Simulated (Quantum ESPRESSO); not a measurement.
# Gap and tunnelling decay at a withheld lattice constant: CsGeF3, cubic perovskite type

How the rows were computed: Quantum ESPRESSO 7.5 (pw.x, pwcond.x with ikind = 0), PBE, GBRV ultrasoft, cubic crystals. κ is the slowest decay along [001] at mid-gap among three points across the current.

```
a (Å)  gap on the mesh (eV)  κ (1/Å)
4.276                 1.025    0.087
4.413                 1.571    0.131
4.549                 2.009    0.164
4.686                 2.350    0.187
```

One more run was made and is withheld. What are gap and κ at a = 4.822 Å?

By hand: A line through the rows at 4.549 and 4.686 Å gives a gap of 2.009 + 1.993 × (2.350 − 2.009) = 2.69 eV and κ = 0.210 1/Å. The two-band model κ = 0.5123 √(m* E_g/4) needs m* = 0.204 at 4.549 Å; with that mass and the new gap, κ = 0.190 1/Å.

**Check.** The gap is 2.598 eV and κ = 0.206 1/Å. The line misses the gap by +0.091 eV and κ by +1.9 %; the two-band estimate misses κ by −7.9 %.

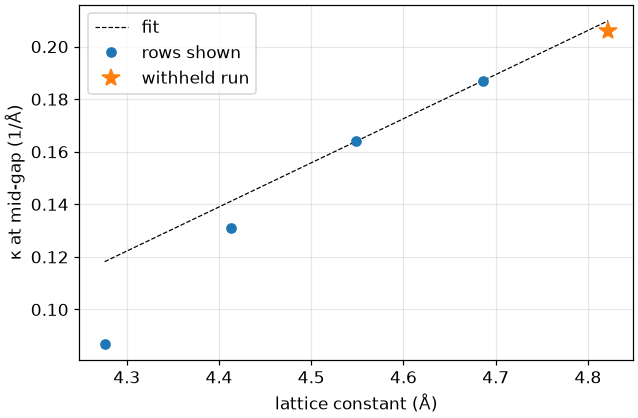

The rows shown, the fit and the withheld run.

**Limits.** The structure type is imposed. Local and semilocal gaps and decay constants are too small; no spin-orbit coupling. For an indirect gap m* is a fitting number alone.

Wall times in the study that this comes from, which may hold more runs than are used here (PBE, CsGeF3, 5 atoms), all on 2 MPI ranks of Intel Xeon 6975P-C (Granite Rapids), shared host:

| program | run | k-mesh | cutoff | runs | wall time |
| --- | --- | --- | --- | --- | --- |
| Quantum ESPRESSO's pw.x | SCF | 6×6×6 | 40 Ry | 5 | 6.9 to 10 s each |
| Quantum ESPRESSO's pwcond.x | complex bands | – | – | 5 | 95 s to 2.3 min each |

Each time is that of one step. Some steps read the files of earlier runs, which need not all be listed here.

[Logs are printed without paths, hosts, clocks, repeated set-up lines and the standing remarks that a program may print on its own settings, such as how far it seeks lower states.]
